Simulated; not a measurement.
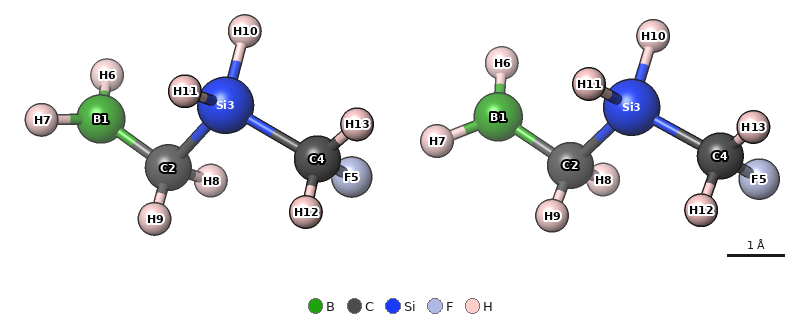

Two geometries of C$_{2}$H$_{8}$BFSi (coarse preliminary run), drawn at one scale. One is the start of a relaxation, the other its converged end. Style: ball-and-stick. Shown at a tilt.

Computed with RKS PBE-D4/def2-SVP. (force threshold 0.03 eV/Å; at most 200 steps)

Which geometry has the lower energy?

The left one is the relaxed one. The start comes from a force field. After 7 geometry steps the energy has fallen by 0.523 eV. Largest force component: 4.5 eV/Å at the start, 0.029 eV/Å at the end. The largest move after the best rigid fit is that of H7, 0.46 Å. Largest moves by element: H 0.46 Å, F 0.19 Å, Si 0.13 Å, B 0.13 Å, C 0.08 Å. Near-neighbour distances that change, for instance: C4–H13 1.016 → 1.114 Å, Si3–C4 1.848 → 1.916 Å, C2–Si3 1.845 → 1.911 Å, B1–H6 1.171 → 1.219 Å. Bond angles that change, for instance: B1–C2–H9 108.5° → 116.2°, Si3–C2–H8 108.1° → 101.5°, C2–Si3–C4 112.6° → 106.3°. Among other motions, groups turn about B1–C2 by about 25°.

Timing: a run of the calculation behind this (13 atoms in its input) needed 11 s (wall time) on 4 threads of Arm Neoverse V2. The host was shared, and the program was a development build.
